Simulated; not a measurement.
# Relaxation around As on the B site in BAs

As on the B site in BAs, a crystal with space group F4̄3m: charge state −1, in a supercell of 54 atoms whose total spin moment was set to 1 μB. The atoms were relaxed with r²SCAN.

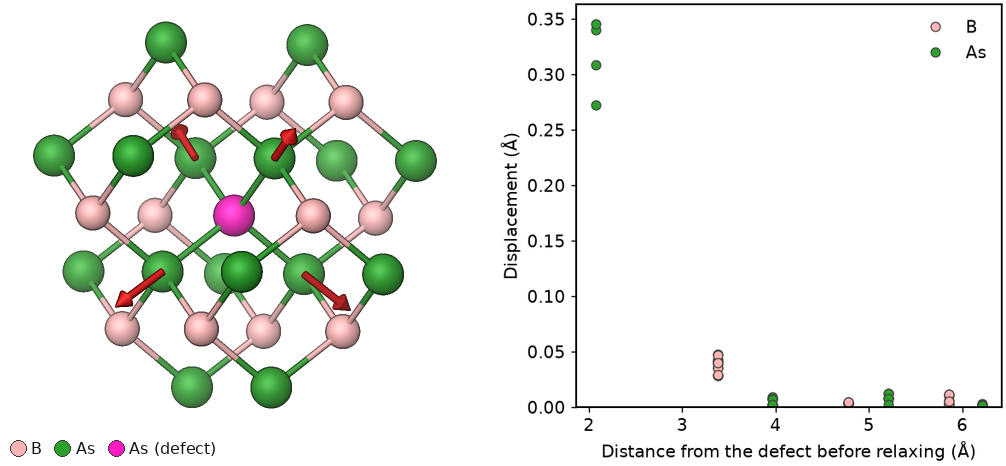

Left: the surroundings of the defect before relaxing, with arrows 4 times as long as the displacements. Right: how far each other atom moves.

The nearest neighbours of the As atom are four As. Their distance from it grows from 2.07 to 2.39 Å on average. The largest displacement of another atom is 0.35 Å; beyond 5.1 Å, half the shortest distance between a defect and its periodic image, no atom moves by more than 0.02 Å.

Measured cost: 18 min on 4 threads of Arm Neoverse V2, shared host (relaxation of atoms, r2SCAN, spin-polarised, B13As14, 54 atoms, charge -1, k-mesh 2×2×2, cutoff 500 eV).
